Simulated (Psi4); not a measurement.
## Single-point calculation, with input and output: CH₄OSi

- system: CH₄OSi
- method: MP2/aug-cc-pVDZ, RHF (Psi4 1.11)

A bond length was changed on purpose from its optimised value.

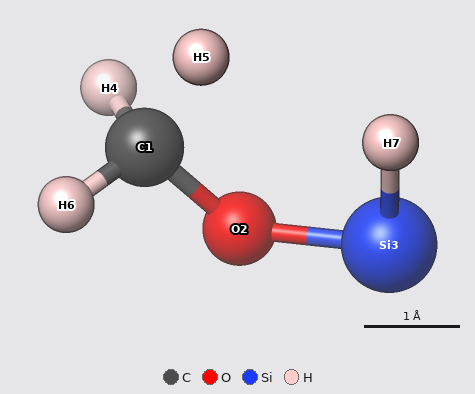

Figure 1. The structure as given in the input (ball-and-stick view, seen at a tilt; atoms are numbered from 1 in the order of the input). Sticks are drawn by distance; a stretched bond gets none, so the picture shows separate pieces. Bond lengths as drawn: C–H 1.09 Å, C–O 1.41 Å, H–Si 1.55 Å and O–Si 1.64 Å.

The input (ch4osi_ase.py):
```python
import numpy as np
from ase.calculators.psi4 import Psi4
from ase import Atoms

atoms = Atoms(['C', 'O', 'Si', 'H', 'H', 'H', 'H'], positions=[
    [-0.990525, 0.454498, -0.073386],
    [-0.921325, -0.477502, 0.982714],
    [0.318775, -1.418302, 1.495014],
    [-1.774525, 0.149798, -0.770386],
    [0.443800, 0.547500, -0.868700],
    [-1.247425, 1.436498, 0.330514],
    [1.363575, -0.946602, 0.449214],
])
calc = Psi4(atoms=atoms, method='mp2', basis='aug-cc-pVDZ', memory='2200MB', num_threads=1, charge=0, multiplicity=1, label='psi4-calc')
calc.psi4.set_options({'puream': True, 'e_convergence': 1e-09, 'd_convergence': 1e-08, 'scf_type': 'pk', 'num_frozen_docc': 7, 'mp2_type': 'conv'})
atoms.calc = calc

print(f'energy: {atoms.get_potential_energy():.6f} eV')
```

Launched with:
```bash
python ch4osi_ase.py
```

The program's output:
```
=> Loading Basis Set <=

    Name: AUG-CC-PVDZ
    Role: ORBITAL
    Keyword: BASIS

         ---------------------------------------------------------
                                   SCF
                              RHF Reference
                        1 Threads,   2098 MiB Core
         ---------------------------------------------------------

  ==> Geometry <==

    Molecular point group: c1
    Full point group: C1

    Geometry (in Angstrom), charge = 0, multiplicity = 1:

       Center              X                  Y                   Z               Mass
    ------------   -----------------  -----------------  -----------------  -----------------
         C           -0.675065698378     1.132243762600    -1.003297462541    12.000000000000
         O           -0.605865698378     0.200243762600     0.052802537459    15.994914619570
         SI           0.634234301622    -0.740556237400     0.565102537459    27.976926534650
         H           -1.459065698378     0.827543762600    -1.700297462541     1.007825032230
         H            0.759259301622     1.225245762600    -1.798611462541     1.007825032230
         H           -0.931965698378     2.114243762600    -0.599397462541     1.007825032230
         H            1.679034301622    -0.268856237400    -0.480697462541     1.007825032230

  Running in c1 symmetry.

  Rotational constants: A =      1.40991  B =      0.19917  C =      0.18043 [cm^-1]
  Rotational constants: A =  42267.99598  B =   5970.81840  C =   5409.28904 [MHz]
  Nuclear repulsion =   99.458630554430599

  Charge       = 0
  Multiplicity = 1
  Electrons    = 32
  Nalpha       = 16
  Nbeta        = 16

  ==> Algorithm <==

  SCF Algorithm Type is PK.
  DIIS enabled.
  MOM disabled.
  Fractional occupation disabled.
  Guess Type is SAD.
  Energy threshold   = 1.00e-09
  Density threshold  = 1.00e-08
  Integral threshold = 1.00e-12

  ==> Primary Basis <==

  Basis Set: AUG-CC-PVDZ
    Blend: AUG-CC-PVDZ
    Number of shells: 49
    Number of basis functions: 109
    Number of Cartesian functions: 115
    Spherical Harmonics?: true
    Max angular momentum: 2

  ==> Integral Setup <==

  Using in-core PK algorithm.
   Calculation information:
      Number of atoms:                   7
      Number of AO shells:              49
      Number of primitives:            131
      Number of atomic orbitals:       115
      Number of basis functions:       109

      Integral cutoff                 1.00e-12
      Number of threads:                 1

  Performing in-core PK
  Using 35946020 doubles for integral storage.
  We computed 750860 shell quartets total.
  Whereas there are 750925 unique shell quartets.

  ==> DiskJK: Disk-Based J/K Matrices <==

    J tasked:                  Yes
    K tasked:                  Yes
    wK tasked:                  No
    Memory [MiB]:             1573
    Schwarz Cutoff:          1E-12

  Minimum eigenvalue in the overlap matrix is 5.1573279566E-04.
  Reciprocal condition number of the overlap matrix is 5.2753729863E-05.
    Using symmetric orthogonalization.

  ==> Pre-Iterations <==

  SCF Guess: Superposition of Atomic Densities via on-the-fly atomic UHF (no occupation information).

   -------------------------
    Irrep   Nso     Nmo
   -------------------------
     A        109     109
   -------------------------
    Total     109     109
   -------------------------

  ==> Iterations <==

                        Total Energy        Delta E     RMS |[F,P]|

   @RHF iter SAD:  -402.89843577531093   -4.02898e+02   0.00000e+00
   @RHF iter   1:  -403.79415771792816   -8.95722e-01   3.81760e-03 ADIIS/DIIS
   @RHF iter   2:  -403.85320035344245   -5.90426e-02   2.84383e-03 ADIIS/DIIS
   @RHF iter   3:  -403.89322011404619   -4.00198e-02   4.16781e-04 ADIIS/DIIS
   @RHF iter   4:  -403.89498219585505   -1.76208e-03   1.10937e-04 ADIIS/DIIS
   @RHF iter   5:  -403.89514335324441   -1.61157e-04   4.12554e-05 DIIS
   @RHF iter   6:  -403.89516971445335   -2.63612e-05   1.20941e-05 DIIS
   @RHF iter   7:  -403.89517391752872   -4.20308e-06   3.02597e-06 DIIS
   @RHF iter   8:  -403.89517416000115   -2.42472e-07   5.71100e-07 DIIS
   @RHF iter   9:  -403.89517416788271   -7.88157e-09   1.16602e-07 DIIS
   @RHF iter  10:  -403.89517416820649   -3.23780e-10   3.05620e-08 DIIS
   @RHF iter  11:  -403.89517416822775   -2.12594e-11   7.71729e-09 DIIS
  Energy and wave function converged.

  ==> Post-Iterations <==

    Orbital Energies [Eh]
    ---------------------

    Doubly Occupied:

       1A    -68.820754     2A    -20.593850     3A    -11.342861
       4A     -6.161201     5A     -4.264171     6A     -4.264152
       7A     -4.261383     8A     -1.380729     9A     -0.929159
      10A     -0.701344    11A     -0.648871    12A     -0.637313
      13A     -0.522039    14A     -0.484451    15A     -0.421219
      16A     -0.331724

    Virtual:

      17A      0.022175    18A      0.035568    19A      0.054858
      20A      0.058448    21A      0.061986    22A      0.072085
      23A      0.090621    24A      0.106848    25A      0.121313
      26A      0.130900    27A      0.151852    28A      0.152422
      29A      0.161651    30A      0.180447    31A      0.198935
      32A      0.215769    33A      0.225211    34A      0.257331
      35A      0.270154    36A      0.290152    37A      0.309785
      38A      0.326838    39A      0.338950    40A      0.352804
      41A      0.375186    42A      0.381377    43A      0.394617
      44A      0.404847    45A      0.404882    46A      0.454939
      47A      0.462947    48A      0.476079    49A      0.496273
      50A      0.512332    51A      0.523662    52A      0.539641
      53A      0.570034    54A      0.573531    55A      0.586200
      56A      0.615467    57A      0.616205    58A      0.654433
      59A      0.664072    60A      0.699564    61A      0.724168
      62A      0.728109    63A      0.747942    64A      0.756409
      65A      0.765726    66A      0.774688    67A      0.832673
      68A      0.909075    69A      0.968572    70A      0.979323
      71A      0.996686    72A      1.034274    73A      1.087098
      74A      1.106437    75A      1.174088    76A      1.214024
      77A      1.323344    78A      1.349768    79A      1.404946
      80A      1.470371    81A      1.518093    82A      1.615810
      83A      1.648752    84A      1.730389    85A      1.760742
      86A      1.780058    87A      1.881365    88A      1.887787
      89A      1.949672    90A      1.978130    91A      2.023591
      92A      2.030419    93A      2.169371    94A      2.198915
      95A      2.228940    96A      2.254027    97A      2.304121
      98A      2.393348    99A      2.435935   100A      2.504643
     101A      2.591066   102A      2.881763   103A      2.882128
     104A      3.137212   105A      3.694064   106A      3.740750
     107A      3.818099   108A      3.845007   109A      3.949857

    Final Occupation by Irrep:
              A
    DOCC [    16 ]
    NA   [    16 ]
    NB   [    16 ]

  @RHF Final Energy:  -403.89517416822775

   => Energetics <=

    Nuclear Repulsion Energy =             99.4586305544305986
    One-Electron Energy =                -755.1771700260965190
    Two-Electron Energy =                 251.8233653034381803
    Total Energy =                       -403.8951741682277543

Computation Completed

Properties will be evaluated at   0.000000,   0.000000,   0.000000 [a0]

Properties computed using the SCF density matrix

 Multipole Moments:

 ------------------------------------------------------------------------------------
     Multipole            Electronic (a.u.)      Nuclear  (a.u.)        Total (a.u.)
 ------------------------------------------------------------------------------------

 L = 1.  Multiply by 2.5417464519 to convert [e a0] to [Debye]
 Dipole X            :         -0.1678069            0.0552228           -0.1125841
 Dipole Y            :         -3.2898146            3.6392391            0.3494245
 Dipole Z            :          3.9265354           -4.2801027           -0.3535673
 Magnitude           :                                                    0.5096886

 ------------------------------------------------------------------------------------

	total time  =          4 seconds =       0.07 minutes
 MINTS: Wrapper to libmints.

   Calculation information:
      Number of threads:                 1
      Number of atoms:                   7
      Number of AO shells:              49
      Number of SO shells:              49
      Number of primitives:            131
      Number of atomic orbitals:       115
      Number of basis functions:       109

      Number of irreps:                  1
      Integral cutoff                 1.00e-12
      Number of functions per irrep: [ 109 ]

 OEINTS: Overlap, kinetic, potential, dipole, and quadrupole integrals
         stored in file 35.

      Computing two-electron integrals...done
      Computed 17838650 non-zero two-electron integrals.
        Stored in file 33.

  Module OCC Options:
  ----------------------------------------------------------------------------
  ACTIVE                        => (empty)
  BASIS_RELATIVISTIC            => (empty)
  BENCH                         => (empty)
  CACHELEVEL                    => (empty)
  CCL_ENERGY                    => (empty)
  CC_MAXITER                    => (empty)
  CC_TYPE                       => (empty)
  CEPA_OS_SCALE                 => (empty)
  CEPA_SOS_SCALE                => (empty)
  CEPA_SS_SCALE                 => (empty)
  CEPA_TYPE                     => (empty)
  CI_TYPE                       => (empty)
  CUBEPROP_BASIS_FUNCTIONS      => (empty)
  CUBEPROP_FILEPATH             => (empty)
  CUBEPROP_ISOCONTOUR_THRESHOLD => (empty)
  CUBEPROP_ORBITALS             => (empty)
  CUBEPROP_TASKS                => (empty)
  CUBIC_BASIS_TOLERANCE         => (empty)
  CUBIC_BLOCK_MAX_POINTS        => (empty)
  CUBIC_GRID_OVERAGE            => (empty)
  CUBIC_GRID_SPACING            => (empty)
  CUTOFF                        => (empty)
  DDX                           => (empty)
  DEBUG                         => (empty)
  DERTYPE                       => (empty)
  DF_BASIS_CC                   => (empty)
  DIE_IF_NOT_CONVERGED          => (empty)
  DIIS_MAX_VECS                 => (empty)
  DIIS_MIN_VECS                 => (empty)
  DKH_ORDER                     => (empty)
  DOCC                          => (empty)
  DO_DIIS                       => (empty)
  DO_LEVEL_SHIFT                => (empty)
  DO_SCS                        => (empty)
  DO_SOS                        => (empty)
  E3_SCALE                      => (empty)
  EA_POLES                      => (empty)
  EKT_EA                        => (empty)
  EKT_IP                        => (empty)
  EP_EA_POLES                   => (empty)
  EP_IP_POLES                   => (empty)
  EP_MAXITER                    => (empty)
  EXTERNAL_POTENTIAL_SYMMETRY   => (empty)
  E_CONVERGENCE                 => 1e-09           !
  FREEZE_CORE                   => (empty)
  FREEZE_CORE_POLICY            => (empty)
  FROZEN_DOCC                   => (empty)
  FROZEN_UOCC                   => (empty)
  INTEGRAL_PACKAGE              => (empty)
  IP_POLES                      => (empty)
  LEVEL_SHIFT                   => (empty)
  LITERAL_CFOUR                 => (empty)
  LS_THC_BASIS_TOLERANCE        => (empty)
  LS_THC_DF                     => (empty)
  LS_THC_PRUNING_SCHEME         => (empty)
  LS_THC_RADIAL_POINTS          => (empty)
  LS_THC_SPHERICAL_POINTS       => (empty)
  LS_THC_S_EPSILON              => (empty)
  LS_THC_WEIGHTS_TOLERANCE      => (empty)
  MAT_NUM_COLUMN_PRINT          => (empty)
  MAX_MOGRAD_CONVERGENCE        => (empty)
  MAX_RADIAL_MOMENT             => (empty)
  MBIS_D_CONVERGENCE            => (empty)
  MBIS_MAXITER                  => (empty)
  MBIS_PRUNING_SCHEME           => (empty)
  MBIS_RADIAL_POINTS            => (empty)
  MBIS_SPHERICAL_POINTS         => (empty)
  MOGRAD_DAMPING                => (empty)
  MOLDEN_WITH_VIRTUAL           => (empty)
  MO_MAXITER                    => (empty)
  MO_READ                       => (empty)
  MO_STEP_MAX                   => (empty)
  MO_WRITE                      => (empty)
  MP2_OS_SCALE                  => (empty)
  MP2_SOS_SCALE                 => (empty)
  MP2_SOS_SCALE2                => (empty)
  MP2_SS_SCALE                  => (empty)
  MP2_TYPE                      => CONV            !
  MP_TYPE                       => (empty)
  NAT_ORBS                      => (empty)
  NUM_FROZEN_DOCC               => 7               !
  NUM_FROZEN_UOCC               => (empty)
  NUM_GPUS                      => (empty)
  OCC_ORBS_PRINT                => (empty)
  OEPROP                        => (empty)
  OPT_METHOD                    => (empty)
  ORBITAL_OPTIMIZER_PACKAGE     => (empty)
  ORB_OPT                       => FALSE           !
  ORB_RESP_SOLVER               => (empty)
  ORTH_TYPE                     => (empty)
  OS_SCALE                      => (empty)
  PARENT_SYMMETRY               => (empty)
  PCG_BETA_TYPE                 => (empty)
  PCG_CONVERGENCE               => (empty)
  PCG_MAXITER                   => (empty)
  PCM                           => (empty)
  PE                            => (empty)
  PRINT                         => (empty)
  PRINT_NOONS                   => (empty)
  PROPERTIES                    => (empty)
  PROPERTIES_ORIGIN             => (empty)
  PUREAM                        => TRUE            !
  QC_MODULE                     => (empty)
  RAS1                          => (empty)
  RAS2                          => (empty)
  RAS3                          => (empty)
  RAS4                          => (empty)
  RELATIVISTIC                  => (empty)
  RELAXED                       => (empty)
  REMP_A                        => (empty)
  RESTRICTED_DOCC               => (empty)
  RESTRICTED_UOCC               => (empty)
  RMS_MOGRAD_CONVERGENCE        => (empty)
  R_CONVERGENCE                 => (empty)
  SCF_TYPE                      => PK              !
  SCREENING                     => (empty)
  SCS_TYPE                      => (empty)
  SOCC                          => (empty)
  SOS_TYPE                      => (empty)
  SPIN_SCALE_TYPE               => NONE            !
  SS_SCALE                      => (empty)
  SYMMETRIZE                    => (empty)
  TPDM_ABCD_TYPE                => (empty)
  WFN                           => (empty)
  WFN_TYPE                      => OMP2            !
  WRITER_FILE_LABEL             => (empty)
  ZORA_BASIS_TOLERANCE          => (empty)
  ZORA_NR_DEBUG                 => (empty)
  ZORA_PRUNING_SCHEME           => (empty)
  ZORA_RADIAL_POINTS            => (empty)
  ZORA_SPHERICAL_POINTS         => (empty)

 ==============================================================================
 ==============================================================================
 ==============================================================================

                             MP2

 ==============================================================================
 ==============================================================================
 ==============================================================================

	MO spaces per irreps...

	IRREP   FC    OCC   VIR  FV
	==============================
	   A     7     9    93    0
	==============================

	Memory is   2200 MB
	Cost of iabc is     96 MB
	Cost of abcd is    568 MB
	Switching to the incore algorithm for iabc..
	Switching to the incore algorithm for abcd..

	Computing MP2 energy using SCF MOs (Canonical MP2)...
	==============================================================================
	Nuclear Repulsion Energy (a.u.)    :    99.45863055443060
	SCF Energy (a.u.)                  :  -403.89517416822775
	REF Energy (a.u.)                  :  -403.89517416822775
	Alpha-Alpha Contribution (a.u.)    :    -0.05140400402718
	Alpha-Beta Contribution (a.u.)     :    -0.34553242882761
	Beta-Beta Contribution (a.u.)      :    -0.05140400402718
	Scaled_SS Correlation Energy (a.u.):    -0.03426933601812
	Scaled_OS Correlation Energy (a.u.):    -0.41463891459313
	SCS-MP2 Total Energy (a.u.)        :  -404.34408241883904
	SOS-MP2 Total Energy (a.u.)        :  -404.30981308282088
	SCSN-MP2 Total Energy (a.u.)       :  -404.07611626240339
	SCS-MP2-VDW Total Energy (a.u.)    :  -404.38885968115426
	SOS-PI-MP2 Total Energy (a.u.)     :  -404.37891956858641
	MP2 Correlation Energy (a.u.)      :    -0.44834043688197
	MP2 Total Energy (a.u.)            :  -404.34351460510970
	==============================================================================

	total time  =          1 seconds =       0.02 minutes
```

Standard output:
```
energy: -11002.747462 eV
```

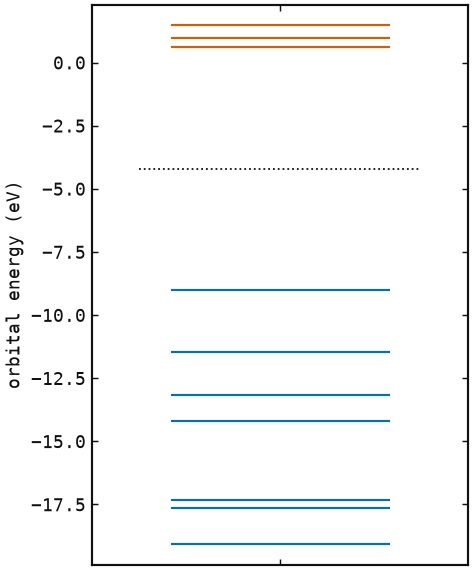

Figure 2. Orbital energies near the frontier (SCF reference); the dotted line parts filled from empty levels, and levels within 0.02 eV of each other stand side by side. Highest filled −9.03 eV, lowest empty 0.60 eV, 9.63 eV apart.

Results in brief:

```csv
quantity,value
outcome,converged
total energy,−404.343515 hartree
SCF energy,−403.895174 hartree
MP2 energy,−404.343515 hartree
correlation energy,−0.448340 hartree
basis functions,109
HOMO of the SCF reference,−9.03 eV
LUMO of the SCF reference,0.60 eV
hardware,"1 thread of Intel Xeon (Granite Rapids), 64 GiB of memory available, shared host"
wall time,8.7 s
peak memory,0.76 GiB
```
